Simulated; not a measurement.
**Geometry relaxation, with input and output: Ti$_{2}$W$_{3}$ (part 1 of 2)**

- system: Ti$_{2}$W$_{3}$ (5 atoms in the cell)
- method: DFT PBE, scalar-relativistic, plane waves, PAW, no spin polarisation

The structure was made by a generator, so it may or may not be a known phase. Figures and captions count atoms from 1; the log counts them from 0 in places.

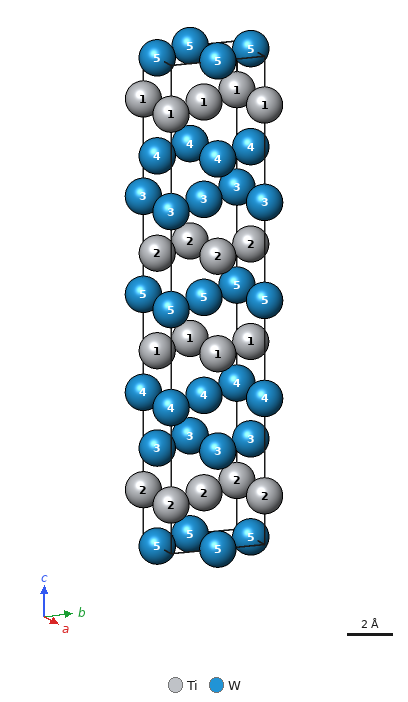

The starting structure (spheres-only view of the cell 4 times as large as that of the calculation, set on its symmetry axes, seen slightly off an axis; atoms are numbered from 1 in the order of the input). An atom can appear more than once, as a periodic image.

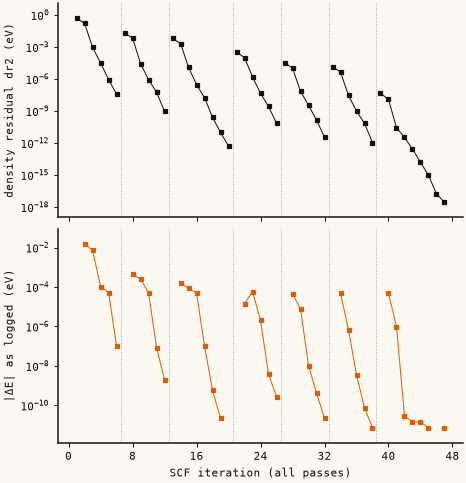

Convergence of the self-consistent field: density residual dr2 and size of the energy change against the SCF iteration. The dotted lines part the SCF passes of the relaxation: geometry steps, rejected trials and re-solves on a re-selected basis. The 7 passes take 6 to 9 iterations each, 47 in all.

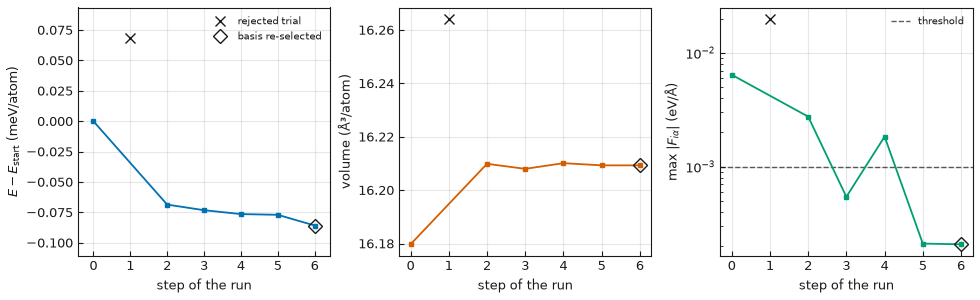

Progress of the relaxation, step by step (the first geometry is step 0 here and step 1 in the log). No atom moves by more than 0.005 Å relative to the cell. Cell: a 3.177 → 3.178 Å (0.0 %), b 4.537 → 4.533 Å (−0.1 %), c 22.448 → 22.506 Å (+0.3 %). Volume +0.2 %. Among the contacts that change: Ti1–W5 2.747 → 2.753 Å, W3–W4 2.722 → 2.727 Å, Ti1–W4 2.767 → 2.771 Å. The space group stays Fmmm (No. 69). The energy falls by 0.1 meV per atom in 5 geometry steps. Largest force component: 0.0064 eV/Å at the start, 0.00021 eV/Å at the end. The pressure goes from 0.37 to 0.00 GPa. The line search rejected the trial step at point 1 (counted from 0) and went back. A last SCF at the same geometry on a re-selected plane-wave basis shifts the energy by next to nothing (0.0 meV per atom). (Atoms are counted from 1 in the order of the input.)

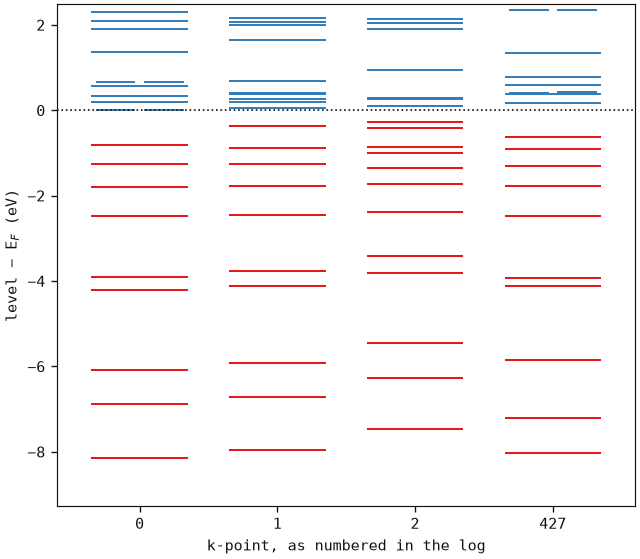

Kohn–Sham levels near the Fermi level (dotted) at the few k-points that the log prints; levels within 0.02 eV of each other stand side by side. The system is metallic on the full mesh.

The input that produced these results follows, with the program's output.

### The input
```yaml
crystal:
  lattice:
    - [0.0, 2.2686422, 11.2238929]
    - [1.5885521, 0.0, 11.2238929]
    - [1.5885521, 2.2686422, 0.0]
  atoms:
    - { symbol: Ti, position: [0.900164, 0.900164, 0.099836] }
    - { symbol: Ti, position: [0.099836, 0.099836, 0.900164] }
    - { symbol: W, position: [0.700768, 0.700768, 0.299232] }
    - { symbol: W, position: [0.299232, 0.299232, 0.700768] }
    - { symbol: W, position: [0.5, 0.5, 0.5] }
basis:
  ecutwfc: 420
kpoints:
  mp_grid: { grid: [14, 14, 14] }
hamiltonian:
  xc: pbe
scf:
  occupations: { method: fermi_dirac, width: 0.15 }
output:
  forces: true
  stress: true
  eigenvalues: true
relax:
  adjacent_minimum: "off"
  f_tol: 0.001
  max_steps: 60
  cell: { stress_tol: 0.01 }
```

Run as:
```bash
dft run input.yaml --threads 1 --pin off --max-ram 3072MiB --backend cpu --events-out ev --progress --plain --runs-dir out
```

### Log
```
basis.fft_grid_basis auto: the FFT boxes are laid along the combinations [[1, -1, 0], [0, 1, 0], [0, 0, 1]] of the cell's own vectors, 2.770, 11.336 and 2.770 Å long. The dense box has 20×80×20 points. Along the cell's own vectors, as sized, it would have 80×80×20, 4.00 times as many. basis.fft_grid_basis: typed keeps the cell's own vectors: state it where this run's energies or levels are differenced outside the engine with another run's, or held beside a run that keeps those vectors.
band count auto-derived: 41 (N_el = 66.0; filled up to band 33; 40 by the electrons, moments and atoms)
Engine: dft, x86_64-unknown-linux-gnu
Pseudopotentials: kind: paw
Pseudopotential: Ti, paw, valence charge 12, recommended cutoff 420 eV (normal), Ti.paw
Pseudopotential: W, paw, valence charge 14, recommended cutoff 420 eV (normal), W.paw
Functional definition: PBE
  parameter kappa = 0.804
  parameter beta = 0.06672455060314922
  exchange = pbe_x(kappa = kappa, mu = beta*pi^2/3)
  correlation = pbe_c(beta = beta)
Crystal: 5 atoms, lattice volume = 80.899 Å³
Basis set: ecut = 420 eV, 1607 PW (Γ), FFT grids on a1−a2, a2, a3, exchange–correlation on 40×160×40 points (8 copies of the dense FFT grid, shifted against one another)
Bands: 41, of which v1, the nominal top of the filled ones, is band 33 counted from 1 (32 counted from 0)
Symmetry: 8 space group operations
Space group: Fmmm (ITA 69), of the structure as read, at distance tolerance 4.3e-5 Å
k-points: 428 of 2744
Non-local potential: Ti, projectors of the file, l = 0: 3, l = 1: 2, l = 2: 3, l = 3: 1
Non-local potential: W, projectors of the file, l = 0: 3, l = 1: 2, l = 2: 2, l = 3: 1
PAW form: soft (Blöchl's): semilocal exchange-correlation on the pseudo side does not see the compensation charge
PAW one-centre angular grid: Ti, 590 points (default); XC on 64 Gauss nodes
PAW one-centre angular grid: W, 590 points (default); XC on 64 Gauss nodes
Initial density: superposition of atomic densities (neutral atoms: chi_scale 0, normalization atom), corrected by the library's trained network
Initial wavefunctions: pseudopotential atomic-orbital guess
Functional: x = pbe(κ = 0.804, μ = 0.2195149727645171), c = pbe(β = 0.06672455060314922)
SCF iter   1: F=—  HF=-36154.126108 eV  |F-HF|=—  |Δ(HF+E_count)|=         —  Δρ=7.35e-3  dr2=4.91e-1  ethr=1.77e-3  ⟨swp⟩=4.1  Hψ=64420  notcnv=0
preconditioner: auto → Kerker (q_TF=auto, 2.637 Å⁻¹)  [metal: Δε(μ)=0.001 eV  Ē_g=4.319 eV  σ=0.150 eV  W_gap=0.00  n_scr=24 (ndim 8)  ℏωp=21.1 eV  f_vac=0.000  D(μ)=5.53/eV (n_scr^D=66)]
SCF iter   2: F=—  HF=-36154.110491 eV  |F-HF|=—  |Δ(HF+E_count)|=   1.56e-2  Δρ=3.91e-3  dr2=1.61e-1  ethr=7.45e-4  ⟨swp⟩=1.0  Hψ=20974  notcnv=0
SCF iter   3: F=—  HF=-36154.103421 eV  |F-HF|=—  |Δ(HF+E_count)|=   7.07e-3  Δρ=5.24e-4  dr2=9.04e-4  ethr=2.44e-4  ⟨swp⟩=1.1  Hψ=17581  notcnv=0
SCF iter   4: F=—  HF=-36154.103316 eV  |F-HF|=—  |Δ(HF+E_count)|=   1.05e-4  Δρ=1.08e-4  dr2=3.09e-5  ethr=1.37e-6  ⟨swp⟩=2.1  Hψ=22238  notcnv=0
SCF iter   5: F=—  HF=-36154.103264 eV  |F-HF|=—  |Δ(HF+E_count)|=   5.21e-5  Δρ=2.88e-5  dr2=8.73e-7  ethr=4.69e-8  ⟨swp⟩=1.8  Hψ=20839  notcnv=0
SCF iter   6: F=-36154.103264 eV  HF=-36154.103264 eV  |F-HF|=2.19e-8  |Δ(HF+E_count)|=   1.00e-7  Δρ=5.91e-6  dr2=3.74e-8  ethr=1.52e-10  ⟨swp⟩=7.3  Hψ=70828  notcnv=0
SCF 1 converged in 6 iterations: F = -36154.103264 eV  dr2 = 3.74e-8
  greatest PAW one-centre occupation: 1.000 electrons in one spin orbital (limit 2), on the W atom at site 4 (counted from 0), in its partial waves of l = 0
relax step   1: F+E_penalty+E_count = -36154.10326372 eV  Δ(F+E_penalty+E_count) = +0.000e0 eV  max|allowed force component| = 6.431e-3 eV/Å  Δτ_max = 0.0000 Å  P = +0.369 GPa  Ω = 80.899 Å³  (6 SCF iters, dr2 threshold 1.00e-7 eV, accepted)
Crystal: 5 atoms, lattice volume = 81.321 Å³
Initial density: handed on by an earlier stage of this run
Initial wavefunctions: those handed on with the density
iter 1 solved again at ethr=3.05e-5 eV; its pass at ethr=3.10e-3 eV (dr2=2.01e-2 eV) is discarded
SCF iter   1: F=—  HF=-36154.103679 eV  |F-HF|=—  |Δ(HF+E_count)|=         —  Δρ=1.38e-3  dr2=2.00e-2  ethr=3.05e-5  ⟨swp⟩=1.0  Hψ=67339  notcnv=0
preconditioner: auto → Kerker (q_TF=auto, 2.635 Å⁻¹)  [metal: Δε(μ)=0.002 eV  Ē_g=4.306 eV  σ=0.150 eV  W_gap=0.00  n_scr=24 (ndim 8)  ℏωp=21.0 eV  f_vac=0.000  D(μ)=5.53/eV (n_scr^D=66)]
SCF iter   2: F=—  HF=-36154.103225 eV  |F-HF|=—  |Δ(HF+E_count)|=   4.54e-4  Δρ=7.35e-4  dr2=6.69e-3  ethr=3.03e-5  ⟨swp⟩=1.0  Hψ=17548  notcnv=0
SCF iter   3: F=—  HF=-36154.102969 eV  |F-HF|=—  |Δ(HF+E_count)|=   2.56e-4  Δρ=9.67e-5  dr2=2.72e-5  ethr=1.01e-5  ⟨swp⟩=1.0  Hψ=17569  notcnv=0
SCF iter   4: F=—  HF=-36154.102920 eV  |F-HF|=—  |Δ(HF+E_count)|=   4.94e-5  Δρ=2.36e-5  dr2=8.44e-7  ethr=4.12e-8  ⟨swp⟩=2.0  Hψ=22118  notcnv=0
iter 5 did not close the SCF: its close was put off for the readings that it lacked (scf_convergence_deferred on its scf_iter line)
SCF iter   5: F=-36154.102920 eV  HF=-36154.102920 eV  |F-HF|=4.28e-8  |Δ(HF+E_count)|=   8.42e-8  Δρ=5.30e-6  dr2=5.57e-8  ethr=1.28e-9  ⟨swp⟩=2.0  Hψ=23200  notcnv=0
SCF iter   6: F=-36154.102920 eV  HF=-36154.102920 eV  |F-HF|=4.80e-10  |Δ(HF+E_count)|=   2.02e-9  Δρ=9.62e-7  dr2=8.95e-10  ethr=8.44e-11  ⟨swp⟩=4.1  Hψ=55825  notcnv=0
SCF 2 converged in 6 iterations: F = -36154.102920 eV  dr2 = 8.95e-10
relax step   2: F+E_penalty+E_count = -36154.10291955 eV  Δ(F+E_penalty+E_count) = +3.442e-4 eV  max|allowed force component| = 1.997e-2 eV/Å  Δτ_max = 0.0003 Å  P = -0.731 GPa  Ω = 81.321 Å³  energy of the carried Pulay correction = -1.297e-4 eV  (6 SCF iters, dr2 threshold 5.00e-7 eV, rejected (line search))
Crystal: 5 atoms, lattice volume = 81.049 Å³
iter 1 solved again at ethr=9.64e-6 eV; its pass at ethr=3.10e-3 eV (dr2=6.36e-3 eV) is discarded
SCF iter   1: F=—  HF=-36154.103902 eV  |F-HF|=—  |Δ(HF+E_count)|=         —  Δρ=8.35e-4  dr2=6.28e-3  ethr=9.64e-6  ⟨swp⟩=1.0  Hψ=66747  notcnv=0
preconditioner: auto → Kerker (q_TF=auto, 2.636 Å⁻¹)  [metal: Δε(μ)=0.006 eV  Ē_g=4.313 eV  σ=0.150 eV  W_gap=0.01  n_scr=24 (ndim 8)  ℏωp=21.0 eV  f_vac=0.000  D(μ)=5.54/eV (n_scr^D=66)]
SCF iter   2: F=—  HF=-36154.103742 eV  |F-HF|=—  |Δ(HF+E_count)|=   1.60e-4  Δρ=4.28e-4  dr2=2.05e-3  ethr=9.52e-6  ⟨swp⟩=1.0  Hψ=17548  notcnv=0
SCF iter   3: F=—  HF=-36154.103658 eV  |F-HF|=—  |Δ(HF+E_count)|=   8.40e-5  Δρ=5.55e-5  dr2=1.23e-5  ethr=3.10e-6  ⟨swp⟩=1.1  Hψ=17578  notcnv=0
SCF iter   4: F=—  HF=-36154.103607 eV  |F-HF|=—  |Δ(HF+E_count)|=   5.10e-5  Δρ=1.45e-5  dr2=2.93e-7  ethr=1.86e-8  ⟨swp⟩=2.0  Hψ=21093  notcnv=0
SCF iter   5: F=—  HF=-36154.103607 eV  |F-HF|=—  |Δ(HF+E_count)|=   9.74e-8  Δρ=3.16e-6  dr2=1.72e-8  ethr=4.45e-10  ⟨swp⟩=2.0  Hψ=23309  notcnv=0
SCF iter   6: F=—  HF=-36154.103607 eV  |F-HF|=—  |Δ(HF+E_count)|=  5.75e-10  Δρ=5.37e-7  dr2=2.49e-10  ethr=2.61e-11  ⟨swp⟩=1.5  Hψ=18516  notcnv=0
SCF iter   7: F=—  HF=-36154.103607 eV  |F-HF|=—  |Δ(HF+E_count)|=  2.18e-11  Δρ=7.90e-8  dr2=9.86e-12  ethr=1.00e-12  ⟨swp⟩=1.9  Hψ=21054  notcnv=0
SCF iter   8: F=-36154.103607 eV  HF=-36154.103607 eV  |F-HF|=1.46e-11  |Δ(HF+E_count)|=    0.00e0  Δρ=1.60e-8  dr2=4.92e-13  ethr=1.00e-12  ⟨swp⟩=6.2  Hψ=71281  notcnv=0
SCF 3 converged in 8 iterations: F = -36154.103607 eV  dr2 = 4.92e-13
relax step   3: F+E_penalty+E_count = -36154.10360694 eV  Δ(F+E_penalty+E_count) = -3.432e-4 eV  max|allowed force component| = 2.757e-3 eV/Å  Δτ_max = 0.0006 Å  P = -0.016 GPa  Ω = 81.049 Å³  energy of the carried Pulay correction = -4.634e-5 eV  (8 SCF iters, accepted)
Crystal: 5 atoms, lattice volume = 81.040 Å³
iter 1 solved again at ethr=5.13e-7 eV; its pass at ethr=3.10e-3 eV (dr2=3.39e-4 eV) is discarded
SCF iter   1: F=—  HF=-36154.103705 eV  |F-HF|=—  |Δ(HF+E_count)|=         —  Δρ=3.02e-4  dr2=3.42e-4  ethr=5.13e-7  ⟨swp⟩=2.0  Hψ=79418  notcnv=0
preconditioner: auto → Kerker (q_TF=auto, 2.637 Å⁻¹)  [metal: Δε(μ)=0.002 eV  Ē_g=4.316 eV  σ=0.150 eV  W_gap=0.00  n_scr=24 (ndim 8)  ℏωp=21.0 eV  f_vac=0.000  D(μ)=5.54/eV (n_scr^D=66)]
SCF iter   2: F=—  HF=-36154.103690 eV  |F-HF|=—  |Δ(HF+E_count)|=   1.44e-5  Δρ=1.49e-4  dr2=9.71e-5  ethr=5.13e-7  ⟨swp⟩=1.0  Hψ=17550  notcnv=0
SCF iter   3: F=—  HF=-36154.103632 eV  |F-HF|=—  |Δ(HF+E_count)|=   5.81e-5  Δρ=2.00e-5  dr2=1.56e-6  ethr=1.47e-7  ⟨swp⟩=1.1  Hψ=17607  notcnv=0
SCF iter   4: F=—  HF=-36154.103630 eV  |F-HF|=—  |Δ(HF+E_count)|=   2.00e-6  Δρ=5.04e-6  dr2=4.44e-8  ethr=2.37e-9  ⟨swp⟩=1.2  Hψ=17713  notcnv=0
iter 5 did not close the SCF: its close was put off for the readings that it lacked (scf_convergence_deferred on its scf_iter line)
SCF iter   5: F=-36154.103630 eV  HF=-36154.103630 eV  |F-HF|=2.07e-9  |Δ(HF+E_count)|=   3.79e-9  Δρ=1.44e-6  dr2=2.64e-9  ethr=6.72e-11  ⟨swp⟩=2.0  Hψ=23308  notcnv=0
SCF iter   6: F=-36154.103630 eV  HF=-36154.103630 eV  |F-HF|=4.37e-11  |Δ(HF+E_count)|=  2.76e-10  Δρ=2.85e-7  dr2=6.99e-11  ethr=4.00e-12  ⟨swp⟩=1.7  Hψ=52950  notcnv=0
SCF 4 converged in 6 iterations: F = -36154.103630 eV  dr2 = 6.99e-11
relax step   4: F+E_penalty+E_count = -36154.10363035 eV  Δ(F+E_penalty+E_count) = -2.341e-5 eV  max|allowed force component| = 5.444e-4 eV/Å  Δτ_max = 0.0005 Å  P = +0.018 GPa  Ω = 81.040 Å³  energy of the carried Pulay correction = -4.346e-5 eV  (6 SCF iters, dr2 threshold 3.48e-8 eV, accepted)
Crystal: 5 atoms, lattice volume = 81.051 Å³
iter 1 solved again at ethr=5.08e-8 eV; its pass at ethr=3.10e-3 eV (dr2=3.35e-5 eV) is discarded
SCF iter   1: F=—  HF=-36154.103697 eV  |F-HF|=—  |Δ(HF+E_count)|=         —  Δρ=1.04e-4  dr2=3.34e-5  ethr=5.08e-8  ⟨swp⟩=2.2  Hψ=79465  notcnv=0
preconditioner: auto → Kerker (q_TF=auto, 2.636 Å⁻¹)  [metal: Δε(μ)=0.003 eV  Ē_g=4.317 eV  σ=0.150 eV  W_gap=0.01  n_scr=24 (ndim 8)  ℏωp=21.0 eV  f_vac=0.000  D(μ)=5.53/eV (n_scr^D=66)]
SCF iter   2: F=—  HF=-36154.103654 eV  |F-HF|=—  |Δ(HF+E_count)|=   4.36e-5  Δρ=5.83e-5  dr2=1.05e-5  ethr=5.06e-8  ⟨swp⟩=1.0  Hψ=17548  notcnv=0
SCF iter   3: F=—  HF=-36154.103646 eV  |F-HF|=—  |Δ(HF+E_count)|=   7.75e-6  Δρ=6.27e-6  dr2=7.00e-8  ethr=1.59e-8  ⟨swp⟩=1.0  Hψ=17566  notcnv=0
iter 4 did not close the SCF: its close was put off for the readings that it lacked (scf_convergence_deferred on its scf_iter line)
SCF iter   4: F=-36154.103646 eV  HF=-36154.103646 eV  |F-HF|=2.35e-9  |Δ(HF+E_count)|=   1.04e-8  Δρ=1.63e-6  dr2=3.45e-9  ethr=1.06e-10  ⟨swp⟩=1.7  Hψ=18601  notcnv=0
iter 5 did not close the SCF: its close was put off for the readings that it lacked (scf_convergence_deferred on its scf_iter line)
SCF iter   5: F=-36154.103646 eV  HF=-36154.103646 eV  |F-HF|=1.02e-10  |Δ(HF+E_count)|=  4.22e-10  Δρ=4.03e-7  dr2=1.39e-10  ethr=5.23e-12  ⟨swp⟩=2.0  Hψ=23400  notcnv=0
SCF iter   6: F=-36154.103646 eV  HF=-36154.103646 eV  |F-HF|=7.28e-12  |Δ(HF+E_count)|=  2.18e-11  Δρ=7.67e-8  dr2=3.59e-12  ethr=1.00e-12  ⟨swp⟩=1.6  Hψ=39125  notcnv=0
SCF 5 converged in 6 iterations: F = -36154.103646 eV  dr2 = 3.59e-12
```

The PBE cell relaxation behind this (5 atoms in its input) took 4.3 min (wall time) on one thread of Intel Xeon 6975P-C (Granite Rapids), with a peak memory of 1.2 GiB. The host was shared with other jobs. The program was a development build.
